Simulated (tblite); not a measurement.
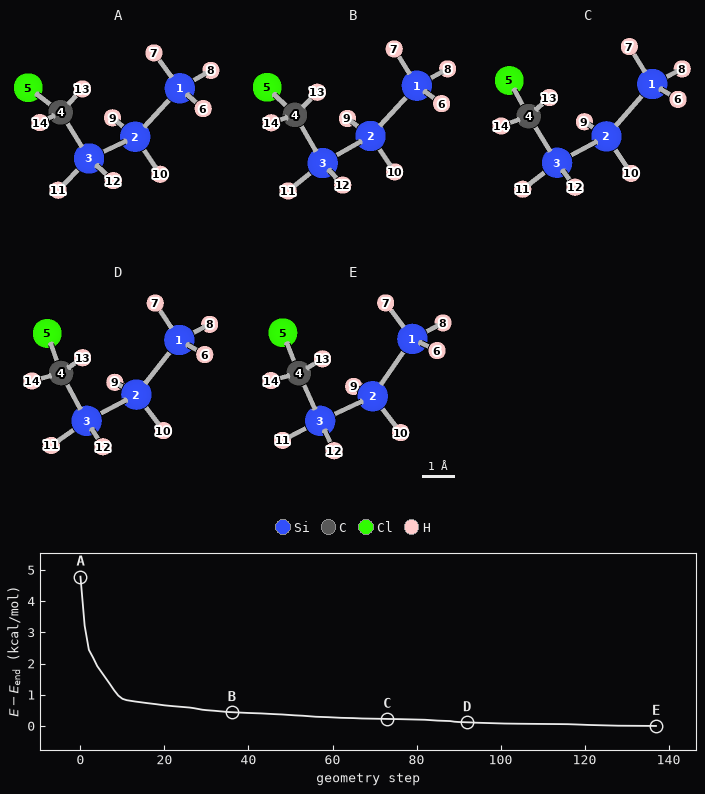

Frames of a relaxation of CH$_{9}$ClSi$_{3}$, marked on the history of the run. A ball-and-stick model, seen at a tilt.

These are results of GFN2-xTB geometry optimisation, gas phase (tblite), not measurements. 

> Describe the path.

Over 137 geometry steps the energy falls by 4.79 kcal/mol. Cl5 moves most after the best rigid fit: 0.75 Å. Largest moves by element: Cl 0.75 Å, H 0.62 Å, Si 0.25 Å, C 0.21 Å. Some distances before and after: Si3–C4 1.856 → 1.918 Å, Si1–H7 1.497 → 1.463 Å, Si2–H10 1.503 → 1.475 Å, Si2–Si3 2.293 → 2.320 Å. Bond angles that change, for instance: Si1–Si2–Si3 106.0° → 116.0°, Si2–Si3–H12 109.2° → 116.0°, Si2–Si3–H11 110.5° → 117.0°. Among other motions, groups turn about Si2–Si3 by about 25°. From step 0 to 36: H12 moves most (0.23 Å), energy −4.34 kcal/mol. From step 36 to 73: Cl and H atoms move most (0.34 Å), energy −0.22 kcal/mol. From step 73 to 92: Cl5 moves most (0.29 Å), energy −0.11 kcal/mol. From step 92 to 137: H11 moves most (0.23 Å), energy −0.12 kcal/mol.

```json
{"step": "0", "E − E(0), kcal/mol": "0.00"}
{"step": "1", "E − E(0), kcal/mol": "-1.57"}
{"step": "2", "E − E(0), kcal/mol": "-2.34"}
{"step": "3", "E − E(0), kcal/mol": "-2.59"}
{"step": "4", "E − E(0), kcal/mol": "-2.87"}
{"step": "5", "E − E(0), kcal/mol": "-3.06"}
{"step": "6", "E − E(0), kcal/mol": "-3.25"}
{"step": "7", "E − E(0), kcal/mol": "-3.44"}
{"step": "8", "E − E(0), kcal/mol": "-3.64"}
{"step": "9", "E − E(0), kcal/mol": "-3.81"}
{"step": "10", "E − E(0), kcal/mol": "-3.92"}
{"step": "17", "E − E(0), kcal/mol": "-4.07"}
{"step": "23", "E − E(0), kcal/mol": "-4.16"}
{"step": "30", "E − E(0), kcal/mol": "-4.28"}
{"step": "37", "E − E(0), kcal/mol": "-4.35"}
{"step": "43", "E − E(0), kcal/mol": "-4.38"}
{"step": "50", "E − E(0), kcal/mol": "-4.44"}
{"step": "57", "E − E(0), kcal/mol": "-4.49"}
{"step": "63", "E − E(0), kcal/mol": "-4.53"}
{"step": "70", "E − E(0), kcal/mol": "-4.55"}
{"step": "77", "E − E(0), kcal/mol": "-4.57"}
{"step": "84", "E − E(0), kcal/mol": "-4.61"}
{"step": "90", "E − E(0), kcal/mol": "-4.66"}
{"step": "97", "E − E(0), kcal/mol": "-4.69"}
{"step": "104", "E − E(0), kcal/mol": "-4.71"}
{"step": "110", "E − E(0), kcal/mol": "-4.72"}
{"step": "117", "E − E(0), kcal/mol": "-4.73"}
{"step": "124", "E − E(0), kcal/mol": "-4.76"}
{"step": "130", "E − E(0), kcal/mol": "-4.78"}
{"step": "137", "E − E(0), kcal/mol": "-4.79"}
```

Cost: the GFN2-xTB geometry optimisation behind this (14 atoms in its input) took 1.8 s (wall time) on one thread of Arm Neoverse N1, with a peak memory of 0.18 GiB. The host was shared, so the time is rough.
